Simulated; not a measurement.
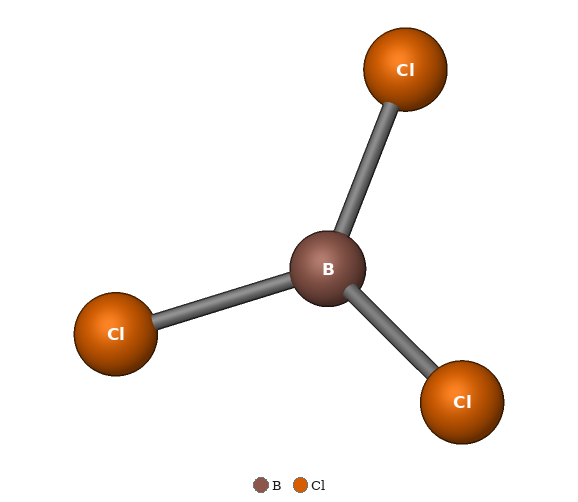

Sticks follow a distance rule. Harmonic vibrations computed with RKS PBE0-D4/def2-TZVP at a stationary point of the same level.

### Is this a minimum or a saddle point?

A minimum: no imaginary frequency, and the lowest mode lies at 253 cm⁻¹.

### List the wavenumbers.

6 modes: 253, 253, 458, 476, 976, 976 cm⁻¹.

A run of the PBE0-D4/def2-TZVP vibrational analysis behind this (4 atoms in its input) took 13 s (wall time) on 8 threads of Arm Neoverse V2. The host was shared, so the time is rough. The program was a development build.
